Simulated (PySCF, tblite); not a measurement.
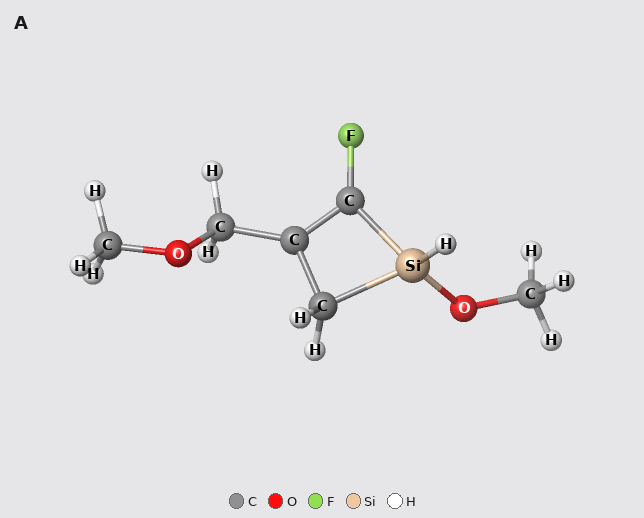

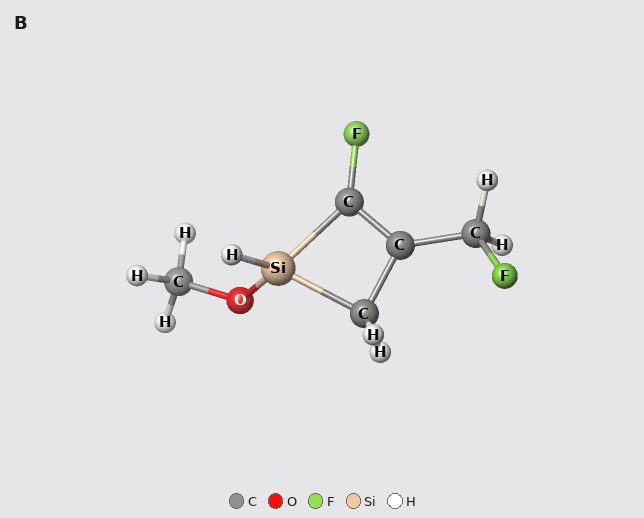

Two related species, optimised with GFN2-xTB; properties computed with PySCF 2.14.0. Both: charge 0, singlet.

Identify both.

A is C6H11FO2Si (COCC1=C(F)[Si@H](OC)C1), B is C5H8F2OSi (CO[Si@H]1CC(CF)=C1F).

Compare them. With PBE0/pcSseg-1: dipole moment (D), HOMO–LUMO gap (eV), HOMO energy (Kohn–Sham orbital) (eV), shielding of Si (ppm), Hirshfeld charge of Si (e), IAO charge of Si (e). With GFN2-xTB: mean Si–C length (Å), mean Si–H length (Å), mean Si–O length (Å).

```csv
quantity,A,B
dipole moment (D),0.99,2.68
HOMO–LUMO gap (eV),6.97,7.01
HOMO energy (Kohn–Sham orbital) (eV),−6.96,−7.22
shielding of Si (ppm),364.2,365.5
Hirshfeld charge of Si (e),0.42,0.42
IAO charge of Si (e),1.11,1.12
mean Si–C length (Å),1.905,1.907
mean Si–H length (Å),1.460,1.458
mean Si–O length (Å),1.614,1.611
```

Each is one conformer, and GFN2-xTB frequency runs at these geometries show minima.

The geometry is semi-empirical. Around Si such bond lengths and angles can be off by a tenth of an ångström or more and by several degrees, and values that hang on the shape move with them.

Wall-clock times with 17 to 21 atoms in the input: PBE0/pcSseg-1 NMR shielding in PySCF (2 runs), 49 to 58 s each. They ran on one thread of Arm Neoverse V1. Each time covers all that its run computed. The hosts were shared, so the times are rough.
